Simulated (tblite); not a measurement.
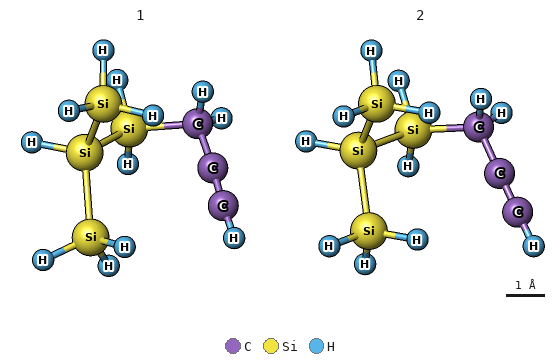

Two geometries of C$_{3}$H$_{12}$Si$_{4}$, drawn at one scale. One is the start of a relaxation, the other its converged end. The picture is a ball-and-stick view, seen at a tilt.

Computed with tblite 0.8.0, GFN2-xTB geometry optimisation, gas phase. 

Q: Which one is relaxed?

A: Structure 1 is the relaxed one. After 133 geometry steps the energy has fallen by 30.3 kJ/mol. The atom that moves furthest after the best rigid fit is an H atom (0.75 Å). By element the largest moves are H 0.75 Å, C 0.48 Å, Si 0.21 Å. Near-neighbour distances that change, for instance: C–Si 1.852 → 1.920 Å, Si–Si 2.265 → 2.328 Å, Si–Si 2.290 → 2.329 Å, H–Si 1.493 → 1.465 Å. Among the angles between lasting bonds that change: Si–Si–H 108.0° → 117.4°, C–Si–Si 113.1° → 106.9°, Si–Si–H 109.1° → 114.9°. Among other motions, groups turn about Si–Si by about 30°.

Run time: the GFN2-xTB geometry optimisation behind this (19 atoms in its input) took 1.4 s (wall time) on one thread of Arm Neoverse V1, with a peak memory of 0.18 GiB. The host was shared with other jobs.
